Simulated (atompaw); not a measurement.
# Ta: generating and testing a PAW (atompaw) potential

Do these settings give a usable potential? It is generated, then checked for scattering, ghosts and hardness.

The numbers are computed with atompaw 4.2.0.5 (LDA (PW92), scalar-relativistic, spin-unpolarised reference atom).

### Step 1. Starting point

Typed settings, in words:

- element: tantalum (Ta, Z = 73)
- type: PAW
- frozen core: [Kr] 4d10
- valence charge: 27
- reference configuration: 4f14 5s2 5p6 5d3 6s1 6p1
- partial waves: 5s (bound): rc 1.20 bohr; 6s (bound): rc 2.55 bohr; 5p (bound): rc 1.90 bohr; 6p (bound): rc 2.55 bohr; 5d (bound): rc 2.35 bohr; 5d channel at 0.55 Ry: rc 2.35 bohr; 4f (bound): rc 0.70 bohr; 4f channel at -0.3 Ry: rc 0.70 bohr
- local potential: troulliermartins scheme with l = 4 at 0 Ry, radius 2.15 bohr
- core correction: smooth core density matched at 1.80 bohr
- augmentation charge: besselshape compensation charge, radius 2.00 bohr; PAW radius 2.55 bohr; waves and projectors: custom rrkj gramschmidtortho

The nodes and maxima of the atom's own shells, from an earlier all-electron run, set the scale for the radii.

All-electron outer shells of the reference configuration (LDA (PW92), scalar-relativistic, ld1.x):

```tsv
shell	level (eV)	outermost node (bohr)	outermost maximum (bohr)
4p	-401.75	0.24	0.45
4d	-223.54	0.22	0.46
5s	-74.73	0.54	0.98
5p	-41.09	0.58	1.13
4f	-26.47	–	0.44
6s	-6.61	1.32	2.71
5d	-5.10	0.65	1.58
6p	-2.22	1.59	3.75
```

### Step 2. The generation run

File Ta.input:

```
Ta 73
LDA-PW scalarrelativistic loggrid 2001 logderivrange -7 5 301
6 6 5 4 0 0
6 0 1
6 1 1
5 2 3
0 0 0
c
c
c
c
v
v
c
c
c
v
v
c
c
v
v
3
2.55 2.00 2.15 1.80
n
n
y
0.55
n
y
-0.3
n
custom rrkj gramschmidtortho besselshape
4 0 troulliermartins
1.20
2.55
1.90
2.55
2.35
2.35
0.70
0.70
PWSCFOUT
UPFDX 0.0125d0 UPFXMIN -7.d0 UPFZMESH 73.d0
END
```

Command:

```sh
$ atompaw < Ta.input > Ta.log
```

The output, the file Ta (summary file):

```text
 Completed calculations for Ta (AE)

 Exchange-correlation type: LDA, Perdew-Wang correlation

 Radial integration grid is logarithmic 
 r0 =   9.3554737E-05 h =   6.8294958E-03   n =      2001 rmax =   8.0000000E+01

 Scalar relativistic calculation

 AEatom converged in  40 iterations
   nz     =  73.00
   delta  =       7.415350775679E-16

 All Electron Orbital energies:         
  n  l      occupancy      energy
  1  0      2.0000000E+00 -4.9476551E+03
  2  0      2.0000000E+00 -8.5023684E+02
  3  0      2.0000000E+00 -1.9482261E+02
  4  0      2.0000000E+00 -3.9761294E+01
  5  0      2.0000000E+00 -5.4924894E+00
  6  0      1.0000000E+00 -4.8563341E-01
  2  1      6.0000000E+00 -7.4537790E+02
  3  1      6.0000000E+00 -1.6364028E+02
  4  1      6.0000000E+00 -2.9527890E+01
  5  1      6.0000000E+00 -3.0202441E+00
  6  1      1.0000000E+00 -1.6281526E-01
  3  2      1.0000000E+01 -1.2719653E+02
  4  2      1.0000000E+01 -1.6429788E+01
  5  2      3.0000000E+00 -3.7493240E-01
  4  3      1.4000000E+01 -1.9451770E+00

 Total energy
   Total                    :   -31190.37594797460406

 ---
 Completed calculations for Ta (SC)

 Exchange-correlation type: LDA, Perdew-Wang correlation

 Radial integration grid is logarithmic 
 r0 =   9.3554737E-05 h =   6.8294958E-03   n =      2001 rmax =   8.0000000E+01

 Scalar relativistic calculation

 SCatom converged in   5 iterations
   nz     =  73.00
   delta  =       1.745415352805E-15

 Valence Electron Orbital energies:         
  n  l      occupancy      energy
   5  0      2.0000000E+00 -5.4924894E+00
   6  0      1.0000000E+00 -4.8563341E-01
   5  1      6.0000000E+00 -3.0202441E+00
   6  1      1.0000000E+00 -1.6281526E-01
   5  2      3.0000000E+00 -3.7493240E-01
   4  3      1.4000000E+01 -1.9451770E+00

 Total energy
   Total                    :   -31190.37594807873029
   Valence                  :    -1209.97176506541473

 PAW parameters: 
       lmax =            3
         rc =    2.5597903387434213     
        irc =         1497
   rc_shape =    2.0018130989977503     
    rc_vloc =    2.1579984657412172     
    rc_core =    1.8068876600909891     
   Vloc: Norm-conserving Troullier-Martins with l= 4;e=   0.0000E+00
   Projector type: RRKJ pseudization + Gram-Schmidt ortho.
   Bessel compensation charge shape zeroed at   2.0018E+00

 Number of basis functions     8
 No.   n  nodes  l      Energy         Cp coeff         Occ
  1    5    4    0   -0.5492489E+01  0.1000000E+01  0.2000000E+01
  2    6    5    0   -0.4856334E+00  0.6291010E+00  0.1000000E+01
  3    5    3    1   -0.3020244E+01  0.1000000E+01  0.6000000E+01
  4    6    4    1   -0.1628153E+00  0.1125726E+01  0.1000000E+01
  5    5    2    2   -0.3749324E+00  0.1000000E+01  0.3000000E+01
  6  999    3    2    0.5500000E+00  0.1564934E+00  0.0000000E+00
  7    4    0    3   -0.1945177E+01  0.1000000E+01  0.1400000E+02
  8  999    1    3   -0.3000000E+00  0.3416322E-02  0.0000000E+00

 Eigenvalues of overlap operator (in the basis of projectors):
    1        1.23763403E-01
    2        2.57822595E-01
    3        5.49061533E-01
    4        1.75094485E+00
    5        3.02518624E+01
    6        8.86987919E+01
    7        1.25456150E+02
    8        1.02188054E+03

 Orbital leakage outside PAW augmentation regions
   orb  is_core?  %out_of_sphere
   1 0    T           0.00
   2 0    T           0.00
   3 0    T           0.00
   4 0    T           0.00
   5 0    F           0.19
   6 0    F          69.72
   2 1    T           0.00
   3 1    T          -0.00
   4 1    T           0.00
   5 1    F           1.39
   6 1    F          91.70
   3 2    T           0.00
   4 2    T           0.00
   5 2    F          28.11
   4 3    F           0.08

 Summary of PAW energies
   Total valence energy     :  -1209.97344221286085
   Smooth energy            :    403.76225340420814
   One center               :  -1613.73569561706904
   Smooth kinetic           :    478.42962808076385
   Vloc energy              :    -44.00593311420383
   Smooth exch-corr         :    -42.43691627848098
   One-center xc            :   -569.21138208413504
```

Wall time 10 s (1 thread of AMD EPYC 9R45, shared host).

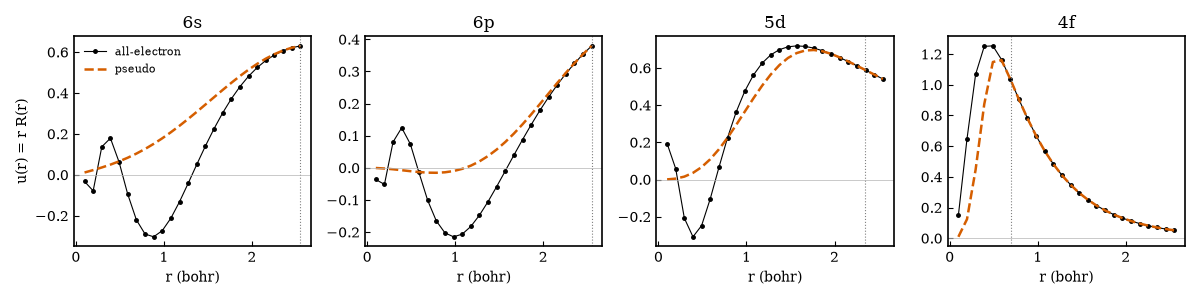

All-electron and pseudo partial waves (6s, 6p, 5d, 4f), with the matching radii dotted. The curves join 26 sampled radii, too few to resolve the innermost nodes.

### Step 3. Scattering by logarithmic derivatives

Taken from the files of the generation run. The phase is arctan(r·u′/u) with u = r·R, unwrapped, with energies in Ry. A pole is an energy at which the radial function vanishes at the test radius. The pseudo phase is shifted by a multiple of π to meet the all-electron one at the reference energy. Levels narrower than the energy grid can be missing from the poles. The last column is the largest difference on the grid between −1 and +1 Ry.

```tsv
channel	radius (bohr)	reference (Ry)	poles AE	poles PS	window around the reference with phases within 0.05 rad (Ry)	largest difference near zero (rad)
s	2.56	-0.49	-5.45, 2.57	-5.45, 2.00	below 1.9	0.026
p	2.56	-0.16	-2.88, 4.35	-2.88, 2.86	below 0.7	0.102
d	2.56	-0.37	0.40	0.40	the whole range	0.000
f	2.56	-1.95	-1.94, 4.00	-1.94, 3.94	the whole range	0.000
```

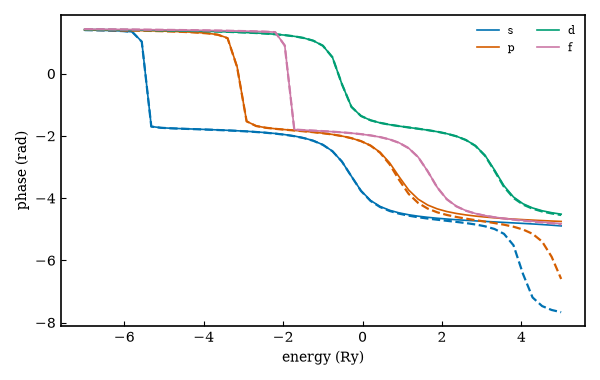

Phases by channel: all-electron solid, pseudo dashed.

### Step 4. Cutoff and ghost test in a Bessel basis

A separate test, outside the generator: the pseudo-atom's Hamiltonian at the reference potential is diagonalised in spherical Bessel functions j_l(qr) that vanish at 20 bohr, with q² up to the cutoff.

All-electron valence levels (Ry): 5s -5.4925, 6s -0.4856, 5p -3.0202, 6p -0.1628, 5d -0.3749, 4f -1.9452. The lowest levels of each channel (Ry) by cutoff; the last column sums, over occupied levels, occupation times the distance from the level at 400 Ry. A positive value at high cutoff is not a bound level.

| cutoff (Ry) | s #1 | s #2 | p #1 | p #2 | d #1 | f #1 | Σ f·Δε (mRy) |
| --- | --- | --- | --- | --- | --- | --- | --- |
| 8 | -5.2411 | -0.4853 | -1.3343 | -0.1616 | -0.2630 | 0.0890 | 39411.6 |
| 15 | -5.4872 | -0.4856 | -2.9813 | -0.1628 | -0.3694 | 0.0890 | 28716.2 |
| 25 | -5.4908 | -0.4856 | -3.0197 | -0.1628 | -0.3747 | 0.0890 | 28462.8 |
| 40 | -5.4911 | -0.4856 | -3.0202 | -0.1628 | -0.3749 | 0.0890 | 28458.5 |
| 55 | -5.4920 | -0.4856 | -3.0202 | -0.1628 | -0.3750 | 0.0890 | 28456.3 |
| 90 | -5.4922 | -0.4856 | -3.0202 | -0.1628 | -0.3750 | 0.0890 | 28455.4 |
| 120 | -5.4923 | -0.4856 | -3.0202 | -0.1628 | -0.3750 | 0.0889 | 28453.6 |
| 180 | -5.4924 | -0.4856 | -3.0203 | -0.1628 | -0.3750 | -1.4403 | 7044.4 |
| 260 | -5.4924 | -0.4856 | -3.0203 | -0.1628 | -0.3750 | -1.9343 | 129.5 |
| 400 | -5.4924 | -0.4856 | -3.0203 | -0.1628 | -0.3750 | -1.9435 | 0.0 |

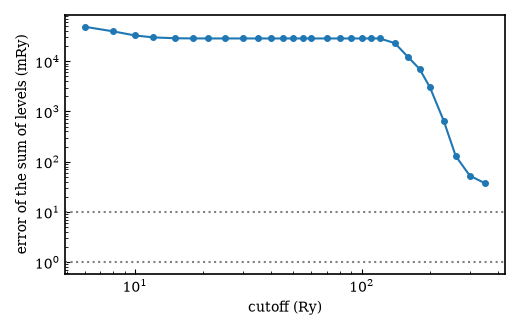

Occupation-weighted error of the valence levels against the cutoff; the dotted lines mark 10 and 1 mRy.

The sum stays within 10 mRy only somewhere over 300 Ry and within 1 mRy only somewhere over 300 Ry. The sum leaves out empty levels, which can need more. Ghost test: no level below the all-electron spectrum of its channel (s, p, d, f tested).

### Step 5. Outcome

| quantity | value |
| --- | --- |
| cutoffs for 10 and 1 mRy, occupied levels | over 300 Ry and over 300 Ry |
| bound ghosts | none found |
| largest phase difference near zero energy, channels read | 0.102 rad |
| lowest eigenvalue of the overlap (Bessel basis) | 0.357 (s) |
| share of valence orbitals outside the PAW sphere | 5s 0 %, 6s 70 %, 5p 1 %, 6p 92 %, 5d 28 %, 4f 0 % |
| UPF file | written |

**Reading.** By its cutoff, over 300 Ry for the looser tolerance, it is very hard. The slowest occupied level is 4f: taken alone it needs over 300 Ry to come within 1 mRy, against 45 Ry for 5s. It is free of bound ghosts as far as tested. Near zero energy the largest phase difference among the channels read is 0.10 rad, in the p channel (at the energies tabulated). In the s channel the atom's pole at 2.57 Ry sits lower, at 2.00 Ry, in the pseudo curve. These are tests on the free atom; a crystal test is still owed.
